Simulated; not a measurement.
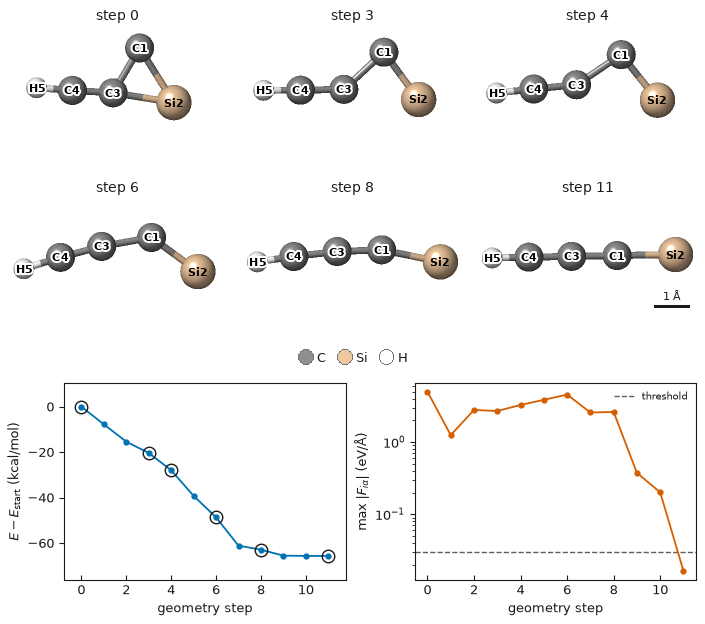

Frames of a relaxation of C$_{3}$HSi (multiplicity 2), marked on the history of the run. A ball-and-stick model, seen at a tilt.



The calculation used UKS PBE-D4/def2-SVP.

Input file:
```yaml
crystal:
  periodic: [false, false, false]
  atoms:
    - {symbol: C, position_ang: [-0.320173, -0.137781, 1.207777]}
    - {symbol: Si, position_ang: [-1.380193, 0.917927, 0.033243]}
    - {symbol: C, position_ang: [0.226539, 0.116929, -0.165624]}
    - {symbol: C, position_ang: [1.340710, -0.308956, -0.373256]}
    - {symbol: H, position_ang: [2.318337, -0.699967, -0.543605]}
basis:
  gaussian: {orbitals: def2-SVP}
magnetization: {spin_polarized: true, initial_magnetization: 1}
hamiltonian: {xc: pbe, dispersion: d4}
relax: {f_tol: 0.03, max_steps: 250}
```

Launched with:
```bash
dft run in.yaml --threads 2 --pin off --events-out ev --progress --plain --max-ram 4352MiB
```

### What happens along the run?

Over 11 geometry steps the energy falls by 65.7 kcal/mol. The largest force component goes from 5 to 0.016 eV/Å. Si2 moves most after the best rigid fit: 1.09 Å. By element the largest moves are Si 1.09 Å, C 1.06 Å, H 0.42 Å. Some distances before and after: Si2–C3 1.806 → 3.057 Å, C1–Si2 1.902 → 1.721 Å, C1–C3 1.500 → 1.336 Å, C3–C4 1.211 → 1.255 Å. Bonds break, among them: Si2–C3 (1.81 → 3.06 Å). Bond angles that change, for instance: Si2–C1–C3 62.8° → 180.0°, C1–C3–C4 115.6° → 180.0°. The run took 2.7 min on 2 threads of Arm Neoverse V1, on a shared host. From step 0 to 3: C and Si atoms move most (0.30 Å), energy −20.4 kcal/mol. From step 3 to 4: C3 moves most (0.16 Å), energy −7.58 kcal/mol. From step 4 to 6: C3 moves most (0.35 Å), energy −20.7 kcal/mol. From step 6 to 8: C1 moves most (0.38 Å), energy −14.2 kcal/mol. From step 8 to 11: C and Si atoms move most (0.18 Å), energy −2.75 kcal/mol.
